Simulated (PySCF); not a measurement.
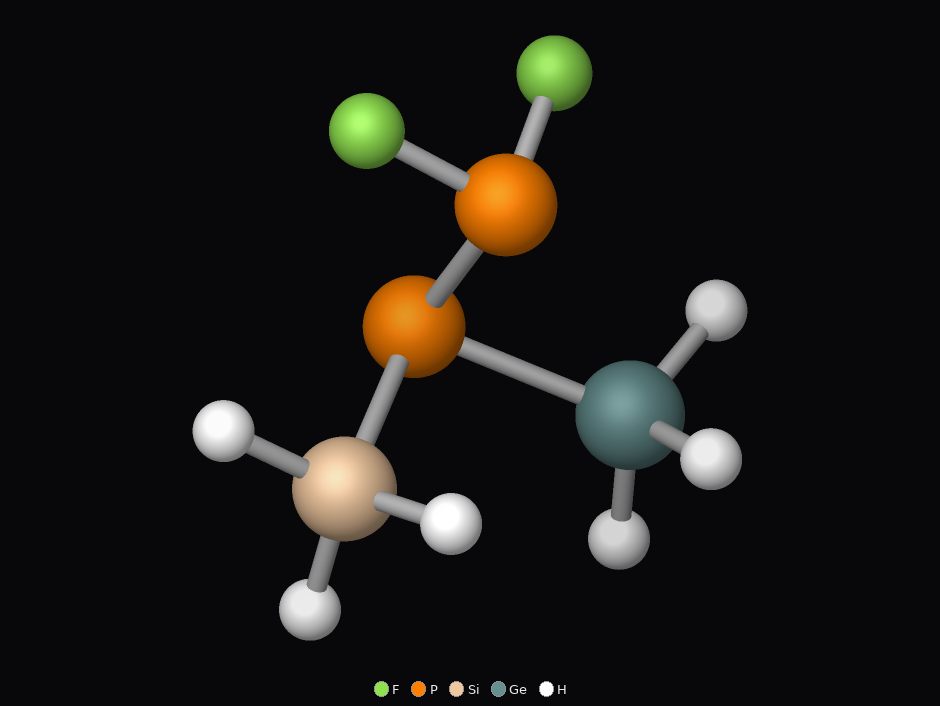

The geometry was computed by an optimisation with GFN2-xTB. No frequency run is at hand to confirm it as a minimum. Method: B3LYP/def2-SVPD, gas phase (PySCF 2.14.0). Excitations: vertical, linear response.

Q: What is the mean static polarisability?

A: 113.0 bohr³.

Q: Estimate the dipole moment.

A: 2.67 D.

Q: What is the HOMO energy (Kohn–Sham orbital)?

A: −7.20 eV.

Q: Estimate the HOMO–LUMO gap.

A: 5.60 eV.

The geometry is semi-empirical. Around Ge, P, Si such bond lengths and angles can be off by a tenth of an ångström or more and by several degrees, and values that hang on the shape move with them.

Time and hardware: the TDDFT B3LYP/def2-SVPD run behind this (12 atoms in its input) took 67 s of wall time on one thread (processor not recorded).
